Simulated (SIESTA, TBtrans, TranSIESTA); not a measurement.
# Transport through 1 layer of LiF(001) between Ag(100) leads, first of a series, part 5 of 5

How does the conductance change along a series of junctions, the first being 1 layer of LiF(001) between Ag(100) leads? The current runs along the third cell vector; the first and last atoms are layers of the leads.

SIESTA 5.4.2, TranSIESTA 5.4.2 and TBtrans 5.4.2; PBE, numerical atomic orbitals (DZP), PseudoDojo norm-conserving files converted to PSML; Green functions with half-infinite leads (the session's first sound run).

So far, transmission at the Fermi level: step 4 (transmission at zero bias, 15 atoms, case layers 1) 0.0760; step 6 (16 atoms, case layers 2) 0.00148; step 8 (19 atoms, case layers 3) 5.9e-5; step 10 (20 atoms, case layers 4) 7.0e-6; step 12 (23 atoms, case layers 5) 1.5e-6.

**13. The junction at zero bias, 24 atoms, case layers 6**

This step: PBE, numerical atomic orbitals (DZP), PseudoDojo norm-conserving files converted to PSML; open system by non-equilibrium Green functions (TranSIESTA 5.4.2).

System of this step: 6 layers of LiF(001) between Ag(100) leads. The cell holds 24 atoms: 12 Ag, 6 F and 6 Li. Cell: a = 2.934 Å, b = 2.934 Å, c = 38.475 Å, α = 90.0°, β = 90.0°, γ = 90.0°. Regions: left electrode layer, 4 atoms (4 Ag); scattering region, 16 atoms (4 Ag, 6 F and 6 Li); right electrode layer, 4 atoms (4 Ag). The structure's axis is c.

Changed here: layers 6.

DEV.fdf

```
SystemLabel DEV
NumberOfAtoms 24
NumberOfSpecies 3
%block ChemicalSpeciesLabel
  1 47 Ag
  2 9 F
  3 3 Li
%endblock ChemicalSpeciesLabel
LatticeConstant 1.0 Ang
%block LatticeVectors
  2.934493 0.000000 0.000000
  0.000000 2.934493 0.000000
  0.000000 0.000000 38.475000
%endblock LatticeVectors
AtomicCoordinatesFormat Ang
%block AtomicCoordinatesAndAtomicSpecies
  0.000000 0.000000 1.037500 1
  1.467247 1.467247 3.112500 1
  0.000000 0.000000 5.187500 1
  1.467247 1.467247 7.262500 1
  0.000000 0.000000 9.337500 1
  1.467247 1.467247 11.412500 1
  1.467247 1.467247 14.112500 2
  0.000000 0.000000 14.112500 3
  0.000000 0.000000 16.162500 2
  1.467247 1.467247 16.162500 3
  1.467247 1.467247 18.212500 2
  0.000000 0.000000 18.212500 3
  0.000000 0.000000 20.262500 2
  1.467247 1.467247 20.262500 3
  1.467247 1.467247 22.312500 2
  0.000000 0.000000 22.312500 3
  0.000000 0.000000 24.362500 2
  1.467247 1.467247 24.362500 3
  0.000000 0.000000 27.062500 1
  1.467247 1.467247 29.137500 1
  0.000000 0.000000 31.212500 1
  1.467247 1.467247 33.287500 1
  0.000000 0.000000 35.362500 1
  1.467247 1.467247 37.437500 1
%endblock AtomicCoordinatesAndAtomicSpecies
XC.Functional GGA
XC.Authors PBE
PAO.BasisSize DZP
PAO.EnergyShift 0.01 Ry
PAO.SplitNorm 0.15
Mesh.Cutoff 300 Ry
ElectronicTemperature 300 K
Spin non-polarized
MaxSCFIterations 200
SCF.MustConverge true
SCF.DM.Tolerance 0.002
SCF.H.Tolerance 0.03 eV
TS.SCF.DM.Tolerance 0.0001
TS.SCF.H.Tolerance 2.205e-04 Ry
SCF.Mixer.Method Pulay
SCF.Mixer.Weight 0.05
SCF.Mixer.History 10
WriteMullikenPop 1
PAO.Polarization.NonPerturbative true
%block kgrid.MonkhorstPack
  10 0 0 0.0
  0 10 0 0.0
  0 0 2 0.0
%endblock kgrid.MonkhorstPack
%block TS.Elecs
  Left
  Right
%endblock TS.Elecs
%block TS.Elec.Left
  HS ELEC.TSHS
  DM-init bulk
  chemical-potential Left
  semi-inf-direction -A3
  electrode-position 1
  bulk true
  Eta 0.0001 eV
  Out-of-core true
  tbt.Out-of-core false
%endblock TS.Elec.Left
%block TS.Elec.Right
  HS ELEC.TSHS
  DM-init bulk
  chemical-potential Right
  semi-inf-direction +A3
  electrode-position end -1
  bulk true
  Eta 0.0001 eV
  Out-of-core true
  tbt.Out-of-core false
%endblock TS.Elec.Right
%block TS.ChemPots
  Left
  Right
%endblock TS.ChemPots
%block TS.ChemPot.Left
  mu V/2
  contour.eq
    begin
      C-Left
      T-Left
    end
%endblock TS.ChemPot.Left
%block TS.Contour.C-Left
  part circle
  from -110.0 eV + V/2 to -10 kT + V/2
  points 40
  method g-legendre
%endblock TS.Contour.C-Left
%block TS.Contour.T-Left
  part tail
  from prev to inf
  points 10
  method g-fermi
%endblock TS.Contour.T-Left
%block TS.ChemPot.Right
  mu -V/2
  contour.eq
    begin
      C-Right
      T-Right
    end
%endblock TS.ChemPot.Right
%block TS.Contour.C-Right
  part circle
  from -110.0 eV - V/2 to -10 kT - V/2
  points 40
  method g-legendre
%endblock TS.Contour.C-Right
%block TS.Contour.T-Right
  part tail
  from prev to inf
  points 10
  method g-fermi
%endblock TS.Contour.T-Right
TS.Elecs.Neglect.Principal true
TS.Contours.Eq.Pole 2.5 eV
%block TS.Contours.nEq
  neq
%endblock TS.Contours.nEq
%block TS.Contour.nEq.neq
  part line
  from -|V|/2 - 5 kT to |V|/2 + 5 kT
  delta 0.02 eV
  method mid-rule
%endblock TS.Contour.nEq.neq
Diag.ParallelOverK true
SaveElectrostaticPotential true
DM.UseSaveDM true
SolutionMethod transiesta
TS.Voltage 0 eV
TS.SCF.dQ.Converge false
TS.Contours.nEq.Eta 0.005 eV
```

The run is started by

```sh
OMP_NUM_THREADS=1 mpirun -n 8 siesta DEV.fdf > s5.scf0.out
```

What it wrote:

```text
[...]
initatomlists: Number of atoms, orbitals, and projectors:     24   342   342
siesta: k-grid: Number of k-points = 116
ts: Voltage                                         =    0.0000 Volts
Attempting to read DM, EDM from TSDE file... Failed...
Attempting to read DM from file... Failed...
InitMesh: MESH = 32 x 32 x 432 = 442368
[...]
iscf     Eharris(eV)        E_KS(eV)     FreeEng(eV)     dDmax    Ef(eV) dHmax(eV)
[...]
ts-scf:   15   -66925.726686   -66925.771551   -66925.771551  0.000512 -2.806944  0.012546
[...]
ts-scf:   17   -66925.768016   -66925.764099   -66925.764099  0.000160 -2.806944  0.003293
ts-q:   135.679    75.651     0.333    75.651     0.333 -0.340E-02
ts-scf:   18   -66925.763320   -66925.763699   -66925.763699  0.000014 -2.806944  0.001431
[...]
SCF Convergence by DM+H criterion
max |DM_out - DM_in|         :     0.0000136965
max |H_out - H_in|      (eV) :     0.0014311188
     Q(TS) - Q(dev)          :    -0.0034034860
SCF cycle converged after 18 iterations
Total charge                  [Q]  :    287.99660
Excess charge                [dQ]  : -3.40349E-03
siesta:         Total =  -55824.189165
siesta:         Fermi =      -2.806944
Job completed
```

It took 2.9 min on 8 MPI ranks of Arm Neoverse V1, shared host; peak memory 1.9 GiB.

The potential energy less E_F, planar mean oscillates, so the rows of the table below give means over windows of 2.05 Å about each position, cut where the curve ends. Its first 14 maxima inside the range that stand out by 2 % of the span (Å: eV): 2.0: -0.508, 4.1: -0.565, 6.1: -0.660, 8.4: -0.644, 10.4: -0.545, 13.0: 2.24, 15.1: 1.68, 17.2: 1.68, 19.2: 1.69, 21.3: 1.68, 23.3: 1.68, 25.6: 2.27, 28.1: -0.556, 30.2: -0.536. Its first 14 minima: 1.1: -23.8, 3.1: -23.9, 5.2: -23.8, 7.3: -23.8, 9.4: -23.9, 11.4: -23.9, 14.2: -11.4, 16.2: -11.3, 18.3: -11.3, 20.3: -11.4, 22.4: -11.4, 24.4: -11.4, 27.1: -23.9, 29.1: -23.9.

Electrostatic, planar mean. Table of potential energy less E_F, planar mean by z; means over each step:

```
z (Å)  potential energy less E_F, planar mean (eV)
 1.02                                        -10.3
 3.07                                        -10.3
 5.12                                        -10.3
 7.17                                        -10.4
 9.22                                        -10.4
11.28                                        -10.2
13.32                                        -2.02
15.37                                        -3.07
17.42                                        -3.09
19.47                                        -3.08
21.52                                        -3.09
23.57                                        -3.11
25.62                                       -0.974
27.67                                        -10.2
29.72                                        -10.2
31.77                                        -10.2
33.82                                        -10.2
35.87                                        -10.2
37.92                                        -13.3
```

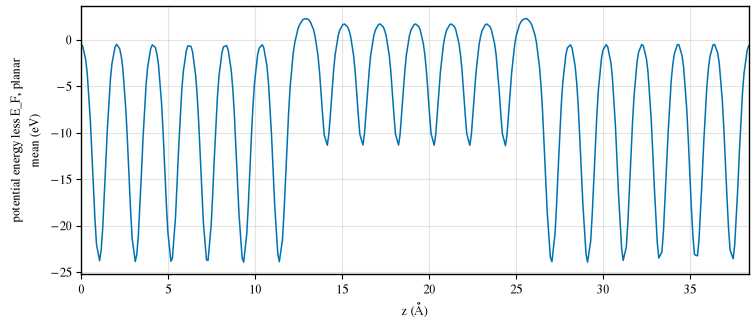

Potential energy less E_F, planar mean, plotted against z.

The open region is not held to a fixed charge; it ends 0.0034 electron under neutrality, which is small.

**14. Transmission at zero bias, 24 atoms, case layers 6**

This step: PBE, numerical atomic orbitals (DZP), PseudoDojo norm-conserving files converted to PSML; open system by non-equilibrium Green functions (TBtrans 5.4.2).

TBT.fdf

```
TS.Voltage 0 eV
%block TBT.k
  18 0 0 0.0
  0 18 0 0.0
  0 0 1 0.0
%endblock TBT.k
%block TBT.Contour.line
  from -1.02 eV to 1.02 eV
  delta 0.04 eV
  method mid-rule
%endblock TBT.Contour.line
TBT.T.Bulk true
TBT.DOS.Gf true
TBT.T.Eig 0
TBT.Elecs.Eta 0.0001 eV
%include DEV.fdf
```

The run is started by

```sh
OMP_NUM_THREADS=1 mpirun -n 8 tbtrans TBT.fdf > s5.tbt0.out
```

What it wrote:

```text
[set-up: chosen lines alone; mixer, timer, moment and ruler lines and repeats of a warning are left out throughout]
                           *  WELCOME TO TBtrans  *
reinit: Reading from file TBT.fdf
reinit: System Label: DEV
tbt: Number of transport k-points = 164
tbt: Electronic temperature (reference)             =  300.0000 K
tbt: No applied bias
tbt:           >> Electrodes <<
tbt: >> Left
tbt:   Chemical shift                               =    0.000000 eV
tbt:   Electronic temperature                       =  300.000000 K
[...]
tbt:   Chemical shift                               =    0.000000 eV
tbt:   Electronic temperature                       =  300.000000 K
tbt:   Electrode self-energy imaginary Eta          =  0.1000E-03 eV
ts:              >> TBtrans contour <<
 Left principal cell is perfect!
 Right principal cell is perfect!
Region (16): [A]-device
  [ 5 -- 20 ]
  [ 1 -- 4 ]
  [ 21 -- 24 ]
  [ 16 -- 20 ]
Region (4): [TRI] device region
tbt: [memory] sum of electrode and sparse: 7.320 MB
tbt: Estimated file size of DEV.TBT.nc: 11.018 MB
[...]
Currents (ensure entire Fermi function window):
Left -> Right, V [V] / I [A]:  0.00000     V /  0.00000     A
Left -> Right, V [V] / P [W]:  0.00000     V /  0.00000     W
```

Wall time 70 s (8 MPI ranks); peak memory 0.35 GiB.

One spin. Transmission against energy, zero at the Fermi level:

```
energy (eV)  transmission
     -1.000        1.9e-6
     -0.920        1.9e-6
     -0.800        2.1e-6
     -0.720        2.2e-6
     -0.600        2.3e-6
     -0.520        2.4e-6
     -0.400        2.5e-6
     -0.320        2.6e-6
     -0.200        2.7e-6
     -0.120        2.7e-6
      0.000        2.8e-6
      0.120        2.9e-6
      0.200        3.0e-6
      0.320        3.1e-6
      0.400        3.1e-6
      0.480        3.2e-6
      0.600        3.2e-6
      0.720        3.2e-6
      0.800        3.3e-6
      0.880        3.3e-6
      1.000        3.3e-6
```

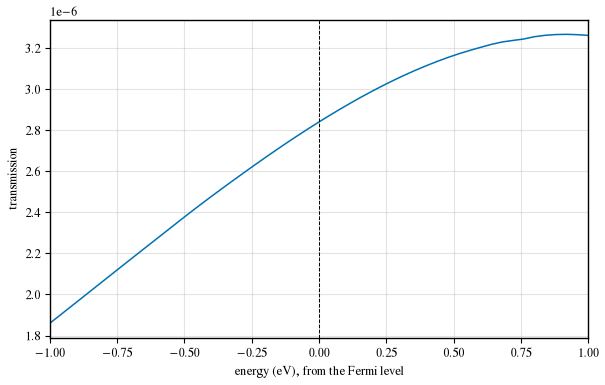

Transmission against energy.

The conductance is 2.8e-6 G0, 3.7e-5 times that of the case layers 1. The thermopower is negative, since T(E) rises through the Fermi level. By hand: Mott's formula S = −(π²k²T/3e) d ln T/dE has the factor 7.33 µV/K × eV at 300 K; T(−0.05 eV) = 2.80e-6 and T(+0.05 eV) = 2.88e-6 give a slope of 0.288 per eV and S ≈ -2.11 µV/K, against -2.11 from the full integral. Per area that is a resistance of 391 Ω µm².

**15. The junction at zero bias, 27 atoms, case layers 7**

This step: PBE, numerical atomic orbitals (DZP), PseudoDojo norm-conserving files converted to PSML; open system by non-equilibrium Green functions (TranSIESTA 5.4.2).

System of this step: 7 layers of LiF(001) between Ag(100) leads. The cell holds 27 atoms: 13 Ag, 7 F and 7 Li. Cell: a = 2.934 Å, b = 2.934 Å, c = 42.600 Å, α = 90.0°, β = 90.0°, γ = 90.0°. Regions: left electrode layer, 4 atoms (4 Ag); scattering region, 19 atoms (5 Ag, 7 F and 7 Li); right electrode layer, 4 atoms (4 Ag). The structure's axis is c.

Changed here: layers 7.

Edit DEV.fdf of step 13 so:

```diff
@@ -1,3 +1,3 @@
 SystemLabel DEV
-NumberOfAtoms 24
+NumberOfAtoms 27
 NumberOfSpecies 3
@@ -12,3 +12,3 @@
   0.000000 2.934493 0.000000
-  0.000000 0.000000 38.475000
+  0.000000 0.000000 42.600000
 %endblock LatticeVectors
@@ -34,8 +34,11 @@
   1.467247 1.467247 24.362500 3
-  0.000000 0.000000 27.062500 1
-  1.467247 1.467247 29.137500 1
-  0.000000 0.000000 31.212500 1
-  1.467247 1.467247 33.287500 1
-  0.000000 0.000000 35.362500 1
-  1.467247 1.467247 37.437500 1
+  1.467247 1.467247 26.412500 2
+  0.000000 0.000000 26.412500 3
+  1.467247 1.467247 29.112500 1
+  0.000000 0.000000 31.187500 1
+  1.467247 1.467247 33.262500 1
+  0.000000 0.000000 35.337500 1
+  1.467247 1.467247 37.412500 1
+  0.000000 0.000000 39.487500 1
+  1.467247 1.467247 41.562500 1
 %endblock AtomicCoordinatesAndAtomicSpecies
```

The run is started by

```sh
OMP_NUM_THREADS=1 mpirun -n 8 siesta DEV.fdf > s6.scf0.out
```

What it wrote:

```text
[...]
initatomlists: Number of atoms, orbitals, and projectors:     27   380   381
siesta: k-grid: Number of k-points = 116
ts: Voltage                                         =    0.0000 Volts
Attempting to read DM, EDM from TSDE file... Failed...
Attempting to read DM from file... Failed...
InitMesh: MESH = 32 x 32 x 450 = 460800
[...]
iscf     Eharris(eV)        E_KS(eV)     FreeEng(eV)     dDmax    Ef(eV) dHmax(eV)
[...]
ts-scf:   25   -72013.112218   -72013.119207   -72013.119207  0.000111 -2.752174  0.015596
[...]
ts-scf:   27   -72013.114220   -72013.119880   -72013.119880  0.000130 -2.752174  0.009445
ts-q:   164.667    75.651     0.335    75.651     0.348  0.901E-03
ts-scf:   28   -72013.123605   -72013.121844   -72013.121844  0.000052 -2.752174  0.000364
[...]
SCF Convergence by DM+H criterion
max |DM_out - DM_in|         :     0.0000518221
max |H_out - H_in|      (eV) :     0.0003640138
     Q(TS) - Q(dev)          :     0.0009013648
SCF cycle converged after 28 iterations
Total charge                  [Q]  :    317.00090
Excess charge                [dQ]  :  9.01365E-04
siesta:         Total =  -60911.547310
siesta:         Fermi =      -2.752174
Job completed
```

Elapsed: 4.1 min, on 8 MPI ranks; peak memory 2 GiB.

The potential energy less E_F, planar mean oscillates, so the rows of the table below give means over windows of 2.08 Å about each position, cut where the curve ends. Its first 14 maxima inside the range that stand out by 2 % of the span (Å: eV): 2.0: -0.707, 4.2: -0.545, 6.2: -0.546, 8.2: -0.615, 10.4: -0.534, 13.0: 2.26, 15.1: 1.60, 17.2: 1.65, 19.2: 1.66, 21.3: 1.66, 23.3: 1.64, 25.5: 1.61, 27.5: 2.25, 30.1: -0.547. Its first 14 minima: 1.0: -23.9, 3.1: -23.9, 5.1: -23.4, 7.3: -23.8, 9.4: -23.9, 11.4: -23.7, 14.1: -11.6, 16.2: -11.5, 18.2: -11.4, 20.4: -10.9, 22.3: -11.5, 24.3: -11.4, 26.4: -11.6, 29.2: -23.7.

Electrostatic, planar mean. The potential energy less E_F, planar mean by z; means over each step:

```
z (Å)  potential energy less E_F, planar mean (eV)
 1.04                                        -10.2
 3.12                                        -10.2
 5.20                                        -10.2
 7.28                                        -10.2
 9.36                                        -10.3
11.44                                        -10.0
13.52                                        -2.52
15.60                                        -3.13
17.68                                        -3.10
19.76                                        -3.07
21.84                                        -3.09
23.92                                        -3.09
26.00                                        -3.07
28.08                                        -4.20
30.16                                        -10.3
32.24                                        -10.3
34.32                                        -10.3
36.40                                        -10.3
38.48                                        -10.3
40.56                                        -10.3
```

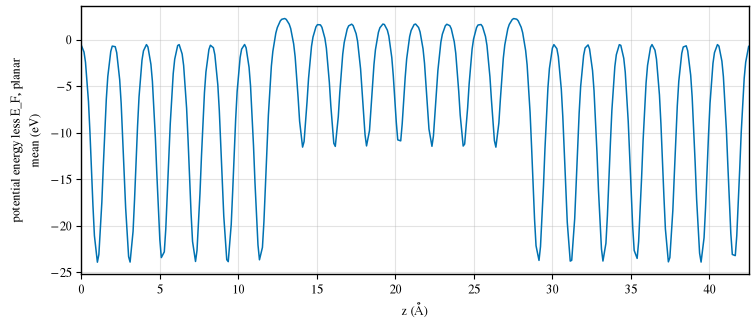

Potential energy less E_F, planar mean, plotted against z.

The open region is not held to a fixed charge; it ends 9.0e-4 electron over neutrality, which is small.

**16. Transmission at zero bias, 27 atoms, case layers 7**

This step: PBE, numerical atomic orbitals (DZP), PseudoDojo norm-conserving files converted to PSML; open system by non-equilibrium Green functions (TBtrans 5.4.2).

TBT.fdf is that of step 14.

The run is started by

```sh
OMP_NUM_THREADS=1 mpirun -n 8 tbtrans TBT.fdf > s6.tbt0.out
```

What it wrote:

```text
[set-up: chosen lines alone; mixer, timer, moment and ruler lines and repeats of a warning are left out throughout]
                           *  WELCOME TO TBtrans  *
reinit: Reading from file TBT.fdf
reinit: System Label: DEV
tbt: Number of transport k-points = 164
tbt: Electronic temperature (reference)             =  300.0000 K
tbt: No applied bias
tbt:           >> Electrodes <<
tbt: >> Left
tbt:   Chemical shift                               =    0.000000 eV
tbt:   Electronic temperature                       =  300.000000 K
[...]
tbt:   Chemical shift                               =    0.000000 eV
tbt:   Electronic temperature                       =  300.000000 K
tbt:   Electrode self-energy imaginary Eta          =  0.1000E-03 eV
ts:              >> TBtrans contour <<
 Left principal cell is perfect!
 Right principal cell is perfect!
Region (19): [A]-device
  [ 5 -- 23 ]
  [ 1 -- 4 ]
  [ 24 -- 27 ]
  [ 20 -- 23 ]
Region (4): [TRI] device region
tbt: [memory] sum of electrode and sparse: 8.091 MB
tbt: Estimated file size of DEV.TBT.nc: 12.231 MB
[...]
Currents (ensure entire Fermi function window):
Left -> Right, V [V] / I [A]:  0.00000     V /  0.00000     A
Left -> Right, V [V] / P [W]:  0.00000     V /  0.00000     W
```

Wall time 70 s (8 MPI ranks); peak memory 0.42 GiB.

One spin. Transmission against energy, zero at the Fermi level:

```
energy (eV)  transmission
     -1.000        7.5e-7
     -0.880        7.9e-7
     -0.760        8.2e-7
     -0.640        8.6e-7
     -0.520        9.0e-7
     -0.400        9.4e-7
     -0.280        9.8e-7
     -0.160        1.0e-6
     -0.040        1.1e-6
      0.000        1.1e-6
      0.040        1.1e-6
      0.160        1.1e-6
      0.280        1.2e-6
      0.400        1.2e-6
      0.520        1.3e-6
      0.640        1.3e-6
      0.760        1.3e-6
      0.880        1.4e-6
      1.000        1.4e-6
```

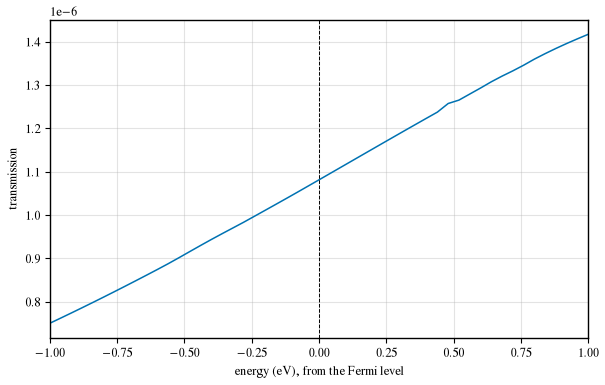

Transmission against energy.

The conductance is 1.1e-6 G0, 1.4e-5 times that of the case layers 1. The thermopower is negative, since T(E) rises through the Fermi level. By hand: Mott's formula S = −(π²k²T/3e) d ln T/dE has the factor 7.33 µV/K × eV at 300 K; T(−0.05 eV) = 1.06e-6 and T(+0.05 eV) = 1.10e-6 give a slope of 0.330 per eV and S ≈ -2.42 µV/K, against -2.41 from the full integral. Per area that is a resistance of 1028 Ω µm².

**17. Comparing the runs**

The series side by side:

```
    case  conductance (G₀)
layers 1           0.07599
layers 2          0.001477
layers 3           5.95e-5
layers 4           7.03e-6
layers 5           1.48e-6
layers 6           2.84e-6
layers 7           1.08e-6
```

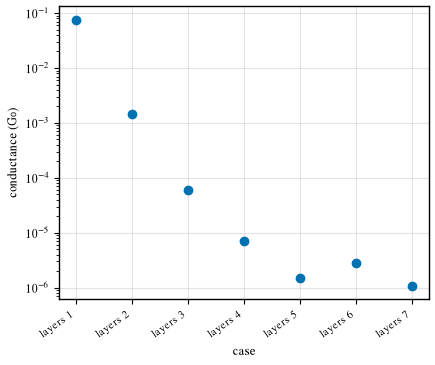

The series as plots.

The runs together. Transmission against energy, zero at the Fermi level:

```
energy (eV)  layers 1  layers 2  layers 3  layers 5  layers 6  layers 7
     -1.000    0.0643   0.00114    5.1e-5    1.0e-6    1.9e-6    7.5e-7
     -0.800    0.0655   0.00116    5.0e-5    1.1e-6    2.1e-6    8.1e-7
     -0.600    0.0672   0.00120    5.0e-5    1.2e-6    2.3e-6    8.7e-7
     -0.400    0.0697   0.00127    5.4e-5    1.5e-6    2.5e-6    9.4e-7
     -0.200    0.0727   0.00136    5.6e-5    1.5e-6    2.7e-6    1.0e-6
      0.000    0.0760   0.00148    5.9e-5    1.5e-6    2.8e-6    1.1e-6
      0.200    0.0805   0.00164    6.6e-5    1.5e-6    3.0e-6    1.2e-6
      0.400    0.0840   0.00186    7.3e-5    1.4e-6    3.1e-6    1.2e-6
      0.600    0.0901   0.00212    8.6e-5    1.3e-6    3.2e-6    1.3e-6
      0.800    0.0972   0.00237    1.1e-4    1.2e-6    3.3e-6    1.4e-6
      1.000     0.112   0.00298    1.4e-4    1.1e-6    3.3e-6    1.4e-6
```

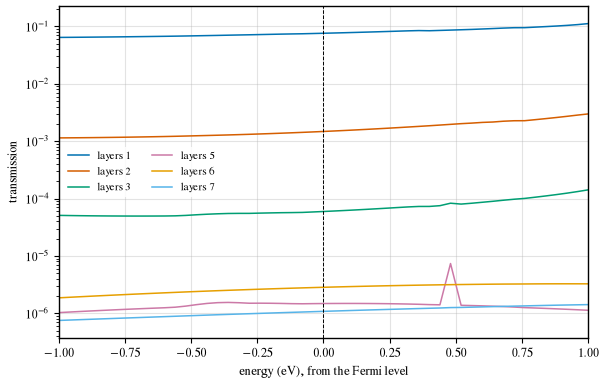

Transmission against energy.

**18. The series**

This step: conductance over a series of junctions (SIESTA post-processed).

The members are gathered to read the trend.

Table of conductance by layers:

```
layers  conductance (G0 = 2e²/h, a cell)
  1.00                            0.0760
  2.00                           0.00148
  3.00                            6.0e-5
  4.00                            7.0e-6
  5.00                            1.5e-6
  6.00                            2.8e-6
  7.00                            1.1e-6
```

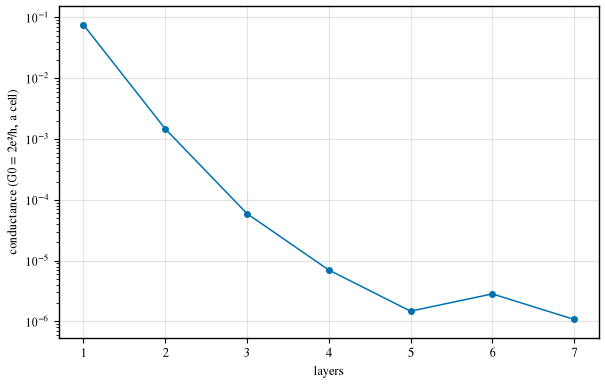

Conductance against layers.

**19. Results**

| Item | Value |
| --- | --- |
| conductance, layers 1 | 0.0760 G₀ |
| conductance, layers 7 | 1.1e-6 G₀ |

**Reading.** The conductance goes from 0.0760 to 1.1e-6 G0 as the number of layers goes from 1 to 7, falling but for a rise from 5 to 6. From 5 on the values, all under 2e-5 G0, no longer fall as before. These runs don't settle whether slowly decaying states away from normal incidence, the finite basis or the mesh cause it, so the members are left out of the fit. Past the first member it decays as exp(−βx) with β = 2.67 per layer, though the points scatter about that line. By hand from the second and last members: ln(0.00148 / 7.0e-6) / (4 − 2) = 2.67. In the case layers 1 the junction passes 8.4 % of what the lead's channels allow. The geometry stands as built, unrelaxed. The transverse mesh and the energy step were not refined, so the conductance is not shown to be converged. TranSIESTA warns that the electrodes have fewer than the 20 k-points along the current that it recommends. The barrier is strained to the lead's lattice, with one termination and registry; semilocal functionals give it too small a gap. Of the session's 22 records, 6 are not shown: repeated electrode runs and relaxations, cycles of the same form as earlier ones, some side tests of settings, or summaries that rest on unsound runs.

[Logs are printed without paths, hosts, clocks, repeated set-up lines and the standing remarks that a program may print on its own settings, such as how far it seeks lower states.]

[Hosts, paths, dates, database ids (printed as entryN), source tags and the programs' standing remarks are cut or masked in the printed files.]

[The hand estimate by Mott's formula is printed only where it lies within 25 % of the full integral.]
